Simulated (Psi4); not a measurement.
Single-point calculation of GeNH3S

- system: GeNH3S, SMILES [NH2][Ge][SH]
- method: CCSD(T)/def2-TZVPP, RHF (Psi4 1.11)

The geometry was optimised with PBE0/def2-TZVP.

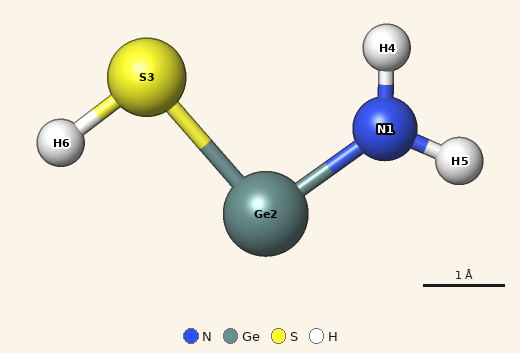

Fig. 1: The structure (ball-and-stick view, seen on its broad side; atoms are numbered from 1 in the order of the input). Sticks mark near contacts.

Input file (job.dat):
```
memory 3.3 GB

molecule geom {
  N     -1.71600360     0.47269609    -1.66055904
  Ge     0.75556920    -1.74457626    -0.78202536
  S      1.94188257     0.36798637     2.72370006
  H     -2.21148979     2.05851646    -0.72826265
  H     -2.76372446     0.18687502    -3.22324916
  H      3.74925443    -1.31082742     3.30983641
  units bohr
  symmetry c1
}

set {
  scf_type        df
  num_frozen_docc 15
  cc_type         df
}

result = energy("ccsd(t)/def2-TZVPP")
print_variables()
```

Machine: 2 threads of Intel Xeon (Granite Rapids), 64 GiB of memory available, shared host.

Launched with:
```bash
psi4 job.dat job.out -n 2
```

Log:
```
Psi4 1.11 release

    For method 'CCSD(T)', SCF Algorithm Type (re)set to DISK_DF.

   => Loading Basis Set <=

    Name: DEF2-TZVPP
    Role: ORBITAL
    Keyword: BASIS

         ---------------------------------------------------------
                                   SCF
                              RHF Reference
                        2 Threads,   3147 MiB Core
         ---------------------------------------------------------

  ==> Geometry <==

    Molecular point group: c1
    Full point group: C1

    Geometry (in Bohr), charge = 0, multiplicity = 1:

       Center              X                  Y                   Z               Mass
    ------------   -----------------  -----------------  -----------------  -----------------
         N           -2.469939873626     1.364617259639    -1.704282418619    14.003074004430
         GE           0.001632926374    -0.852655090361    -0.825748738619    73.921177761000
         S            1.187946296374     1.259907539639     2.679976681381    31.972071174400
         H           -2.965426063626     2.950437629639    -0.771986028619     1.007825032230
         H           -3.517660733626     1.078796189639    -3.266972538619     1.007825032230
         H            2.995318156374    -0.418906250361     3.266113031381     1.007825032230

  Running in c1 symmetry.

  Rotational constants: A =      0.37694  B =      0.12419  C =      0.09342 [cm^-1]
  Rotational constants: A =  11300.29606  B =   3723.22536  C =   2800.51179 [MHz]
  Nuclear repulsion =  244.777791164644384

  Charge       = 0
  Multiplicity = 1
  Electrons    = 58
  Nalpha       = 29
  Nbeta        = 29

  ==> Algorithm <==

  SCF Algorithm Type is DISK_DF.
  DIIS enabled.
  MOM disabled.
  Fractional occupation disabled.
  Guess Type is SAD.
  Energy threshold   = 1.00e-08
  Density threshold  = 1.00e-08
  Integral threshold = 1.00e-12

  ==> Primary Basis <==

  Basis Set: DEF2-TZVPP
    Blend: DEF2-TZVPP
    Number of shells: 59
    Number of basis functions: 163
    Number of Cartesian functions: 184
    Spherical Harmonics?: true
    Max angular momentum: 3

   => Loading Basis Set <=

    Name: (DEF2-TZVPP AUX)
    Role: JKFIT
    Keyword: DF_BASIS_SCF

  ==> Integral Setup <==

  ==> DiskDFJK: Density-Fitted J/K Matrices <==

    J tasked:                  Yes
    K tasked:                  Yes
    wK tasked:                  No
    Integrals threads:           2
    Memory [MiB]:             2360
    Algorithm:                Core
    Integral Cache:           SAVE
    Schwarz Cutoff:          1E-12
    Fitting Condition:       1E-10

   => Auxiliary Basis Set <=

  Basis Set: (DEF2-TZVPP AUX)
    Blend: DEF2-UNIVERSAL-JKFIT
    Number of shells: 141
    Number of basis functions: 525
    Number of Cartesian functions: 679
    Spherical Harmonics?: true
    Max angular momentum: 5

  Minimum eigenvalue in the overlap matrix is 1.0717201538E-03.
  Reciprocal condition number of the overlap matrix is 1.6998820352E-04.
    Using symmetric orthogonalization.

  ==> Pre-Iterations <==

  SCF Guess: Superposition of Atomic Densities via on-the-fly atomic UHF (no occupation information).

   -------------------------
    Irrep   Nso     Nmo
   -------------------------
     A        163     163
   -------------------------
    Total     163     163
   -------------------------

  ==> Iterations <==

                           Total Energy        Delta E     RMS |[F,P]|

   @DF-RHF iter SAD: -2524.53775484530343   -2.52454e+03   0.00000e+00
   @DF-RHF iter   1: -2527.86669537138096   -3.32894e+00   1.67786e-02 ADIIS/DIIS
   @DF-RHF iter   2: -2528.37829954676045   -5.11604e-01   1.50799e-02 ADIIS/DIIS
   @DF-RHF iter   3: -2529.17177108774558   -7.93472e-01   7.13229e-04 ADIIS/DIIS
   @DF-RHF iter   4: -2529.17659307592703   -4.82199e-03   1.93982e-04 ADIIS/DIIS
   @DF-RHF iter   5: -2529.17726159894528   -6.68523e-04   6.71292e-05 DIIS
   @DF-RHF iter   6: -2529.17736185225158   -1.00253e-04   2.03060e-05 DIIS
   @DF-RHF iter   7: -2529.17738196501705   -2.01128e-05   8.72443e-06 DIIS
   @DF-RHF iter   8: -2529.17738500686255   -3.04185e-06   3.19612e-06 DIIS
   @DF-RHF iter   9: -2529.17738557665098   -5.69788e-07   9.81435e-07 DIIS
   @DF-RHF iter  10: -2529.17738563492867   -5.82777e-08   2.53012e-07 DIIS
   @DF-RHF iter  11: -2529.17738563843523   -3.50656e-09   6.94429e-08 DIIS
   @DF-RHF iter  12: -2529.17738563867579   -2.40561e-10   2.15705e-08 DIIS
   @DF-RHF iter  13: -2529.17738563869443   -1.86446e-11   5.72385e-09 DIIS
  Energy and wave function converged.

  ==> Post-Iterations <==

    Orbital Energies [Eh]
    ---------------------

    Doubly Occupied:

       1A   -405.242836     2A    -91.937151     3A    -52.148842
       4A    -46.236497     5A    -46.235374     6A    -46.234420
       7A    -15.552682     8A     -8.943299     9A     -7.192566
      10A     -6.624492    11A     -6.623737    12A     -6.623191
      13A     -5.168264    14A     -5.165046    15A     -5.161699
      16A     -1.643685    17A     -1.642076    18A     -1.638638
      19A     -1.637771    20A     -1.632474    21A     -1.133778
      22A     -0.948950    23A     -0.675097    24A     -0.666827
      25A     -0.523030    26A     -0.475414    27A     -0.431310
      28A     -0.368434    29A     -0.339267

    Virtual:

      30A      0.056472    31A      0.111567    32A      0.138227
      33A      0.159832    34A      0.194840    35A      0.217553
      36A      0.308647    37A      0.331750    38A      0.334216
      39A      0.339699    40A      0.371145    41A      0.394611
      42A      0.411532    43A      0.432811    44A      0.450629
      45A      0.481167    46A      0.491640    47A      0.538309
      48A      0.548582    49A      0.556748    50A      0.574040
      51A      0.599136    52A      0.640044    53A      0.662632
      54A      0.681908    55A      0.701697    56A      0.742340
      57A      0.756192    58A      0.783728    59A      0.828706
      60A      0.885251    61A      0.992381    62A      1.001745
      63A      1.065289    64A      1.068278    65A      1.093921
      66A      1.144412    67A      1.149473    68A      1.175286
      69A      1.193257    70A      1.216044    71A      1.240929
      72A      1.295430    73A      1.365472    74A      1.391152
      75A      1.409939    76A      1.414829    77A      1.438990
      78A      1.457310    79A      1.490237    80A      1.578668
      81A      1.610576    82A      1.707927    83A      1.776181
      84A      1.811796    85A      1.842803    86A      1.852616
      87A      1.856558    88A      1.867296    89A      1.895269
      90A      1.948573    91A      1.971224    92A      2.005659
      93A      2.091482    94A      2.114422    95A      2.128605
      96A      2.211633    97A      2.232481    98A      2.310365
      99A      2.318243   100A      2.440506   101A      2.520177
     102A      2.584347   103A      2.720032   104A      2.793845
     105A      2.871697   106A      2.917736   107A      2.967803
     108A      3.009847   109A      3.037601   110A      3.143414
     111A      3.243441   112A      3.306741   113A      3.321113
     114A      3.442257   115A      3.454037   116A      3.607179
     117A      3.608579   118A      3.629369   119A      3.666968
     120A      3.802239   121A      3.828781   122A      3.961185
     123A      3.966179   124A      4.040062   125A      4.121085
     126A      4.174162   127A      4.200711   128A      4.225751
     129A      4.291111   130A      4.326227   131A      4.337844
     132A      4.338823   133A      4.393402   134A      4.510933
     135A      4.643192   136A      4.754959   137A      4.794051
     138A      4.838029   139A      4.902660   140A      4.944806
     141A      5.093414   142A      5.188532   143A      5.234137
     144A      5.296460   145A      5.699313   146A      5.888873
     147A      5.995903   148A      6.077526   149A      6.098975
     150A      6.431207   151A      6.504339   152A      6.888101
     153A      6.918348   154A      7.329458   155A      7.335953
     156A      7.347209   157A      7.416502   158A      7.808847
     159A      9.561639   160A      9.825143   161A      9.980705
     162A     20.538575   163A     33.812303

    Final Occupation by Irrep:
              A
    DOCC [    29 ]
    NA   [    29 ]
    NB   [    29 ]

  @DF-RHF Final Energy: -2529.17738563869443

   => Energetics <=

    Nuclear Repulsion Energy =            244.7777911646443840
    One-Electron Energy =               -4010.2166548756094926
    Two-Electron Energy =                1236.2614780722706200
    Total Energy =                      -2529.1773856386944317

Computation Completed

Properties will be evaluated at   0.000000,   0.000000,   0.000000 [a0]

Properties computed using the SCF density matrix

 Multipole Moments:

 ------------------------------------------------------------------------------------
     Multipole            Electronic (a.u.)      Nuclear  (a.u.)        Total (a.u.)
 ------------------------------------------------------------------------------------

 L = 1.  Multiply by 2.5417464519 to convert [e a0] to [Debye]
 Dipole X            :          1.4098705           -1.7179534           -0.3080829
 Dipole Y            :         -6.1728656            6.0362061           -0.1366595
 Dipole Z            :         -4.2633370            3.7528448           -0.5104922
 Magnitude           :                                                    0.6117133

 ------------------------------------------------------------------------------------

	total time  =          1 seconds =       0.02 minutes
  Constructing Basis Sets for FNOCC...

   => Loading Basis Set <=

    Name: (DEF2-TZVPP AUX)
    Role: JKFIT
    Keyword: DF_BASIS_SCF

   => Loading Basis Set <=

    Name: (DEF2-TZVPP AUX)
    Role: RIFIT
    Keyword: DF_BASIS_CC

        *******************************************************
        *                                                     *
        *                       DF-CCSD                       *
        *                 Density-fitted CCSD                 *
        *                                                     *
        *                                                     *
        *******************************************************

  ==> 3-index integrals <==

 => Primary Basis Set <=

  Basis Set: DEF2-TZVPP
    Blend: DEF2-TZVPP
    Number of shells: 59
    Number of basis functions: 163
    Number of Cartesian functions: 184
    Spherical Harmonics?: true
    Max angular momentum: 3

 => Auxiliary Basis Set <=

  Basis Set: (DEF2-TZVPP AUX)
    Blend: DEF2-TZVPP-RI
    Number of shells: 122
    Number of basis functions: 448
    Number of Cartesian functions: 573
    Spherical Harmonics?: true
    Max angular momentum: 5

  DFTensor Memory: Qso construction needs 0.179 GiB; user supplied 2.920 GiB.
    Number of auxiliary functions:         448

  ==> Memory <==

        Total memory available:              3.073 [GiB]
        CCSD memory requirements:            0.262 [GiB]
            3-index integrals:               0.077 [GiB]
            CCSD intermediates:              0.185 [GiB]
        (T) algorithm:                       0.055 [GiB] (low-memory)

  ==> Input parameters <==

        Freeze core orbitals?                 yes
        Use frozen natural orbitals?           no
        r_convergence:                  1.000e-07
        e_convergence:                  1.000e-06
        Number of DIIS vectors:                 8
        Number of frozen core orbitals:        15
        Number of active occupied orbitals:    14
        Number of active virtual orbitals:    134
        Number of frozen virtual orbitals:      0

  Begin singles and doubles coupled cluster iterations

   Iter  DIIS          Energy       d(Energy)          |d(T)|     time
      0   0 1   -0.6267064947   -0.6267064947    0.3940001019        0
      1   1 1   -0.6305029169   -0.0037964222    0.0803130742        3
      2   2 1   -0.6486569350   -0.0181540182    0.0278805073        2
      3   3 1   -0.6517137888   -0.0030568537    0.0133837621        2
      4   4 1   -0.6512439690    0.0004698198    0.0038703123        3
      5   5 1   -0.6513442313   -0.0001002623    0.0020391330        2
      6   6 1   -0.6513506717   -0.0000064405    0.0006916564        2
      7   7 1   -0.6513367708    0.0000139009    0.0002662641        3
      8   8 1   -0.6513405440   -0.0000037732    0.0000857774        2
      9   8 2   -0.6513420485   -0.0000015045    0.0000368592        2
     10   8 3   -0.6513404857    0.0000015628    0.0000142679        3
     11   8 4   -0.6513411359   -0.0000006501    0.0000066455        2
     12   8 5   -0.6513409374    0.0000001984    0.0000023084        2
     13   8 6   -0.6513410667   -0.0000001292    0.0000010347        3
     14   8 7   -0.6513410948   -0.0000000281    0.0000003891        2
     15   8 8   -0.6513410830    0.0000000118    0.0000001328        2
     16   8 1   -0.6513410863   -0.0000000033    0.0000000590        3

  CCSD iterations converged!

        T1 diagnostic:                        0.013999072178
        D1 diagnostic:                        0.049998943905

        OS MP2 correlation energy:           -0.461137872332
        SS MP2 correlation energy:           -0.165568622356
        MP2 correlation energy:              -0.626706494687
      * MP2 total energy:                 -2529.804092133382

        OS CCSD correlation energy:          -0.499654807451
        SS CCSD correlation energy:          -0.151686278864
        CCSD correlation energy:             -0.651341086315
      * CCSD total energy:                -2529.828726725009

  Total time for CCSD iterations:     109.17 s (user)
                                        3.88 s (system)
                                          38 s (total)

  Time per iteration:                   6.82 s (user)
                                        0.24 s (system)
                                        2.38 s (total)

	total time  =         39 seconds =       0.65 minutes

        *******************************************************
        *                                                     *
        *                      CCSD(T)                        *
        *                                                     *
        *******************************************************

        Using low-memory algorithm.

        num_threads:                      2
        available memory:        3147.13 mb
        memory requirements:       56.73 mb

        Number of abc combinations: 410040

        Computing (T) correction...

        % complete  total time
              10.0         4 s
              20.0         7 s
              30.0        10 s
              40.0        13 s
              50.0        16 s
              60.0        19 s
              70.0        22 s
              80.0        25 s
              90.0        28 s

        (T) energy                            -0.028691751741

        CCSD(T) correlation energy            -0.680032838056
      * CCSD(T) total energy               -2529.857418476750

	total time  =         32 seconds =       0.53 minutes

	total time  =         32 seconds =       0.53 minutes

  Variable Map:
  ----------------------------------------------------------------------------
  "(T) CORRECTION ENERGY"                 =>      -0.028691751741
  "CC D1 DIAGNOSTIC"                      =>       0.049998943905
  "CC T1 DIAGNOSTIC"                      =>       0.013999072178
  "CCSD CORRELATION ENERGY"               =>      -0.651341086315
  "CCSD DOUBLES ENERGY"                   =>      -0.651341086315
  "CCSD ITERATIONS"                       =>      17.000000000000
  "CCSD OPPOSITE-SPIN CORRELATION ENERGY" =>      -0.499654807451
  "CCSD SAME-SPIN CORRELATION ENERGY"     =>      -0.151686278864
  "CCSD SINGLES ENERGY"                   =>       0.000000000000
  "CCSD TOTAL ENERGY"                     =>   -2529.828726725009
  "CCSD(T) CORRELATION ENERGY"            =>      -0.680032838056
  "CCSD(T) TOTAL ENERGY"                  =>   -2529.857418476750
  "CURRENT CORRELATION ENERGY"            =>      -0.680032838056
  "CURRENT ENERGY"                        =>   -2529.857418476750
  "CURRENT REFERENCE ENERGY"              =>   -2529.177385638694
  "DD SOLVATION ENERGY"                   =>       0.000000000000
  "HF KINETIC ENERGY"                     =>    2529.043580297678
  "HF POTENTIAL ENERGY"                   =>   -5058.220965936373
  "HF TOTAL ENERGY"                       =>   -2529.177385638694
  "HF VIRIAL RATIO"                       =>       2.000052907487
  "MP2 CORRELATION ENERGY"                =>      -0.626706494687
  "MP2 DOUBLES ENERGY"                    =>      -0.626706494687
  "MP2 OPPOSITE-SPIN CORRELATION ENERGY"  =>      -0.461137872332
  "MP2 SAME-SPIN CORRELATION ENERGY"      =>      -0.165568622356
  "MP2 SINGLES ENERGY"                    =>       0.000000000000
  "MP2 TOTAL ENERGY"                      =>   -2529.804092133382
  "NAUX (CC)"                             =>     448.000000000000
  "NAUX (SCF)"                            =>     525.000000000000
  "NUCLEAR REPULSION ENERGY"              =>     244.777791164644
  "ONE-ELECTRON ENERGY"                   =>   -4010.216654875609
  "PCM POLARIZATION ENERGY"               =>       0.000000000000
  "PE ENERGY"                             =>       0.000000000000
  "SCF ITERATION ENERGY"                  =>   -2529.177385638694
  "SCF ITERATIONS"                        =>      13.000000000000
  "SCF TOTAL ENERGY"                      =>   -2529.177385638694
  "TWO-ELECTRON ENERGY"                   =>    1236.261478072271

  Array Variable Map:
  ----------------------------------------------------------------------------
  "CC ALPHA-ALPHA PAIR ENERGIES"          =>      -0.000000000000 ... -0.000000000000 14 by 14
  "CC ALPHA-BETA PAIR ENERGIES"           =>      -0.004225833394 ... -0.018471011941 14 by 14
  "CC SINGLET PAIR ENERGIES"              =>      -0.004225833394 ... -0.018471011941 14 by 14
  "CC TRIPLET PAIR ENERGIES"              =>      -0.000000000000 ... -0.000000000000 14 by 14
  "CCSD ALPHA-ALPHA PAIR ENERGIES"        =>      -0.000000000000 ... -0.000000000000 14 by 14
  "CCSD ALPHA-BETA PAIR ENERGIES"         =>      -0.004225833394 ... -0.018471011941 14 by 14
  "CCSD SINGLET PAIR ENERGIES"            =>      -0.004225833394 ... -0.018471011941 14 by 14
  "CCSD TRIPLET PAIR ENERGIES"            =>      -0.000000000000 ... -0.000000000000 14 by 14
  "CURRENT DIPOLE"                        =>      -0.308082909174 ... -0.510492152342 1 by 3
  "MP2 ALPHA-ALPHA PAIR ENERGIES"         =>       0.000000000000 ... 0.000000000000 14 by 14
  "MP2 ALPHA-BETA PAIR ENERGIES"          =>      -0.004242083941 ... -0.015410828823 14 by 14
  "MP2 SINGLET PAIR ENERGIES"             =>      -0.004242083941 ... -0.015410828823 14 by 14
  "MP2 TRIPLET PAIR ENERGIES"             =>       0.000000000000 ... 0.000000000000 14 by 14
  "SCF DIPOLE"                            =>      -0.308082909174 ... -0.510492152342 1 by 3
  "SCF TOTAL ENERGIES"                    =>   -2524.537754845303 ... -2529.177385638694 1 by 14

    Psi4 run time: 0:01:11.99
```

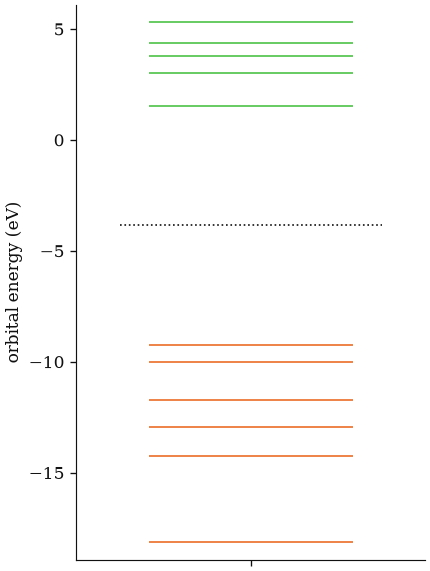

Fig. 2: Orbital energies near the frontier (SCF reference); the dotted line parts filled from empty levels, and levels within 0.02 eV of each other stand side by side. Highest filled −9.23 eV, lowest empty 1.54 eV, 10.77 eV apart.

Summary:

```json
{"quantity": "outcome", "value": "converged"}
{"quantity": "total energy", "value": "−2529.857418 hartree"}
{"quantity": "SCF energy", "value": "−2529.177386 hartree"}
{"quantity": "MP2 energy", "value": "−2529.804092 hartree"}
{"quantity": "CCSD energy", "value": "−2529.828727 hartree"}
{"quantity": "correlation energy", "value": "−0.680033 hartree"}
{"quantity": "(T) correction", "value": "−0.028692 hartree"}
{"quantity": "basis functions", "value": "163"}
{"quantity": "T1 diagnostic", "value": "0.014"}
{"quantity": "HOMO of the SCF reference", "value": "−9.23 eV"}
{"quantity": "LUMO of the SCF reference", "value": "1.54 eV"}
{"quantity": "wall time", "value": "73 s (CPU time 4.1 min)"}
{"quantity": "peak memory", "value": "0.46 GiB"}
```
